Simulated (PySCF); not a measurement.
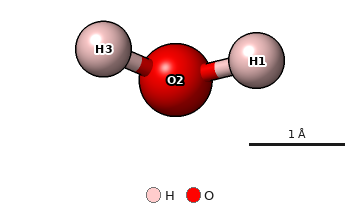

Fig. 1: The starting structure (ball-and-stick view, seen at an oblique angle; atoms are numbered from 1 in the order of the input).

# Geometry relaxation of H2O

H2O, computed with RKS PBE0-D4/def2-TZVP, density fitting (PySCF 2.14.0).

Input
```python
import json, numpy as np
from pyscf import gto, scf, dft, mp, cc
EV, BOHR = 27.211386245988, 0.529177210903
mol = gto.M(atom="""
H 0.255423 0.028362 0.790652
O -0.519049 -0.629362 0.910176
H -1.182604 -0.231456 1.480793
""", basis="def2-tzvp", charge=0, spin=0, max_memory=7225, verbose=0)
def mean_field(mol, dm=None):
    mf = dft.RKS(mol, xc="pbe0").density_fit()
    mf.conv_tol = 1e-9; mf.grids.level = 4
    mf.kernel(dm0=dm)
    if not mf.converged: mf = mf.newton().run(mf.mo_coeff, mf.mo_occ)
    assert mf.converged
    return mf
def d4(mol):
    from pyscf.dispersion.dftd4 import DFTD4Dispersion
    real = gto.M(atom=[(mol.atom_pure_symbol(i), mol.atom_coord(i)) for i in range(3)], unit='B', charge=mol.charge, spin=None, basis='def2-svp', verbose=0)
    r = DFTD4Dispersion(real, xc="pbe0", atm=True).get_dispersion(grad=True); return r["energy"], r["gradient"]
def energy_and_gradient(mol, dm=None):
    mf = mean_field(mol, dm); e, g = d4(mol)
    return mf, (mf.e_tot + e) * EV, (mf.nuc_grad_method().kernel()[:3] + g) * EV / BOHR
out = {}
# rational-function steps on a BFGS-updated Hessian; the first Hessian (eV/A^2) comes from GFN2-xTB
H = np.load("h0.npy"); x = mol.atom_coords(unit="A").ravel(); dm = old = None; trust = 0.2; steps = []
for it in range(90):
    mol.set_geom_(x.reshape(-1, 3), unit="A"); mf, e, g = energy_and_gradient(mol, dm); g = g.ravel(); dm = mf.make_rdm1()
    print(f"relax step {it + 1}: E = {e:.6f} eV, largest force component {abs(g).max():.4f} eV/A", flush=True); steps.append([e, x.reshape(-1, 3).tolist(), (-g).reshape(-1, 3).tolist()])
    if abs(g).max() < 0.008: out['converged'] = True; break
    if old is not None:
        s, z = x - old[0], g - old[1]
        if s @ z > 1e-8: H = H + np.outer(z, z) / (s @ z) - np.outer(H @ s, H @ s) / (s @ H @ s)
        trust = max(0.03, trust / 2) if e > old[2] + 1e-4 else min(0.35, trust * 1.3)
    w, V = np.linalg.eigh(H); w = np.maximum(abs(w), 0.08); f = V.T @ g; M = np.diag(np.append(w, 0.0)); M[-1, :-1] = M[:-1, -1] = f
    dx = V @ (-f / (w - np.linalg.eigvalsh(M)[0])); big = np.linalg.norm(dx.reshape(-1, 3), axis=1).max(); dx *= min(1, trust / big)
    old = (x, g, e); x = x + dx
out.update(energy=e, forces=steps[-1][2], positions=steps[-1][1], steps=steps)
out['s2'] = mf.spin_square()[0]; out['nelec'] = mol.nelec
print(f"Total energy {out['energy']:.6f} eV, <S^2> {out['s2']:.4f}")
json.dump(out, open("out.json", "w"), default=float)
```

Hardware: 4 threads of AMD EPYC, 23 GiB of memory available, shared host.

Launch command:
```bash
OMP_NUM_THREADS=4 python run.py
```

Log
```
relax step 1: E = -2078.227877 eV, largest force component 2.3243 eV/A
relax step 2: E = -2078.306048 eV, largest force component 1.5026 eV/A
relax step 3: E = -2078.282387 eV, largest force component 1.8178 eV/A
relax step 4: E = -2078.318305 eV, largest force component 1.0681 eV/A
relax step 5: E = -2078.325434 eV, largest force component 1.0733 eV/A
relax step 6: E = -2078.276182 eV, largest force component 1.5810 eV/A
relax step 7: E = -2078.315865 eV, largest force component 1.3402 eV/A
relax step 8: E = -2078.298373 eV, largest force component 2.0677 eV/A
relax step 9: E = -2078.313975 eV, largest force component 1.6607 eV/A
relax step 10: E = -2078.307549 eV, largest force component 1.2858 eV/A
relax step 11: E = -2078.337309 eV, largest force component 0.1937 eV/A
relax step 12: E = -2078.338008 eV, largest force component 0.0397 eV/A
relax step 13: E = -2078.338025 eV, largest force component 0.0050 eV/A
```

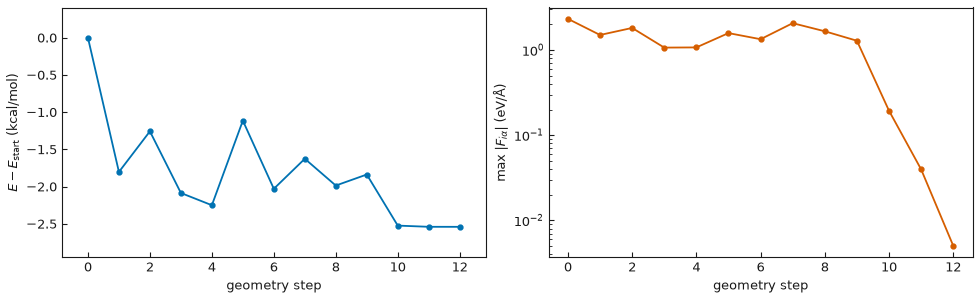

Fig. 2: Progress of the relaxation, step by step (the first geometry is step 0 here and step 1 in the log).

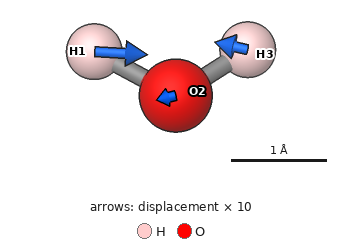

Fig. 3: The starting structure with the displacements as blue arrows, magnified 10 times (ball-and-stick view, seen at a tilt). The two geometries are laid on each other by the best rigid fit. Over 12 geometry steps the energy falls by 2.54 kcal/mol. The largest force component goes from 2.3 to 0.005 eV/Å. H1 moves most after the best rigid fit: 0.057 Å. By element the largest moves are H 0.057 Å, O 0.022 Å. Distances before and after: H1–O2 1.023 → 0.960 Å. Among the angles that change: H1–O2–H3 109.0° → 105.0°. (Atoms are counted from 1 in the order of the input.)

```
Total energy -2078.338025 eV, <S^2> 0.0000
```

Trajectory as extended XYZ (Å, eV, eV/Å), 13 frames, from step=1 to step=13
```
3
Properties=species:S:1:pos:R:3:forces:R:3 step=1 energy=-2078.22788
H     0.2554    0.0284    0.7907   -2.3243  -1.5818   0.5496
O    -0.5190   -0.6294    0.9102    1.9971   1.3204  -0.4912
H    -1.1826   -0.2315    1.4808    0.3271   0.2615  -0.0584
3
Properties=species:S:1:pos:R:3:forces:R:3 step=2 energy=-2078.30605
H     0.1886    0.0044    0.8169    1.4706   1.3267  -0.1888
O    -0.4892   -0.6216    0.8969   -1.5026  -1.2743   0.2325
H    -1.1458   -0.2152    1.4678    0.0320  -0.0525  -0.0438
3
Properties=species:S:1:pos:R:3:forces:R:3 step=3 energy=-2078.28239
H     0.1703    0.1828    0.9150   -1.1813  -1.6026  -0.1133
O    -0.4223   -0.6254    0.8561    0.4548   1.8178   0.6316
H    -1.1944   -0.3898    1.4103    0.7265  -0.2152  -0.5184
3
Properties=species:S:1:pos:R:3:forces:R:3 step=4 energy=-2078.31830
H     0.2008    0.0775    0.8451   -0.9145  -0.9746   0.0464
O    -0.4815   -0.6352    0.8867    1.0681   0.9130  -0.1634
H    -1.1656   -0.2748    1.4496   -0.1536   0.0616   0.1170
3
Properties=species:S:1:pos:R:3:forces:R:3 step=5 energy=-2078.32543
H     0.1868    0.0747    0.8690    0.7201   0.8227   0.0326
O    -0.4591   -0.6083    0.8693   -1.0733  -0.7250   0.2210
H    -1.1739   -0.2987    1.4428    0.3532  -0.0976  -0.2535
3
Properties=species:S:1:pos:R:3:forces:R:3 step=6 energy=-2078.27618
H     0.2618    0.0153    0.9921   -1.5810  -1.2922  -0.6088
O    -0.5308   -0.5650    0.7629    1.4806   1.5013   0.8975
H    -1.1770   -0.2823    1.4260    0.1003  -0.2091  -0.2888
3
Properties=species:S:1:pos:R:3:forces:R:3 step=7 energy=-2078.31587
H     0.2286    0.0525    0.9241   -0.9216  -0.9380  -0.1442
O    -0.4929   -0.6178    0.8514    1.3402   0.8103  -0.1386
H    -1.1817   -0.2667    1.4055   -0.4185   0.1278   0.2828
3
Properties=species:S:1:pos:R:3:forces:R:3 step=8 energy=-2078.29837
H     0.1987    0.0565    0.8950    1.1320   1.0334   0.1613
O    -0.4889   -0.5676    0.8003   -2.0677  -0.6937   0.7951
H    -1.1558   -0.3211    1.4860    0.9357  -0.3397  -0.9564
3
Properties=species:S:1:pos:R:3:forces:R:3 step=9 energy=-2078.31398
H     0.2184    0.0390    0.9287    0.9599   0.9242   0.2002
O    -0.4767   -0.5789    0.8236   -1.6607  -0.7111   0.3426
H    -1.1877   -0.2923    1.4290    0.7008  -0.2131  -0.5428
3
Properties=species:S:1:pos:R:3:forces:R:3 step=10 energy=-2078.30755
H     0.1997    0.0748    0.8725   -0.9452  -1.0772  -0.2385
O    -0.5224   -0.6022    0.8140    1.2858   1.1384   0.0474
H    -1.1233   -0.3047    1.4946   -0.3406  -0.0612   0.1911
3
Properties=species:S:1:pos:R:3:forces:R:3 step=11 energy=-2078.33731
H     0.2140    0.0526    0.9057   -0.1286  -0.1569  -0.0530
O    -0.5045   -0.5833    0.8143    0.1534   0.1937   0.0688
H    -1.1554   -0.3015    1.4613   -0.0249  -0.0368  -0.0158
3
Properties=species:S:1:pos:R:3:forces:R:3 step=12 energy=-2078.33801
H     0.2169    0.0496    0.9107    0.0110   0.0108   0.0024
O    -0.5002   -0.5807    0.8169   -0.0397   0.0001   0.0241
H    -1.1629   -0.3013    1.4532    0.0286  -0.0109  -0.0265
3
Properties=species:S:1:pos:R:3:forces:R:3 step=13 energy=-2078.33803
H     0.2169    0.0495    0.9112    0.0013   0.0002  -0.0006
O    -0.5004   -0.5808    0.8169   -0.0050   0.0024   0.0050
H    -1.1629   -0.3011    1.4525    0.0037  -0.0026  -0.0044
```

Results in brief

- outcome: converged
- total energy: −2078.3380 eV
- largest force (length of the vector) at the end: 0.007 eV/Å
- wall time: 8.2 s (CPU time 27 s)
- peak memory: 0.43 GiB
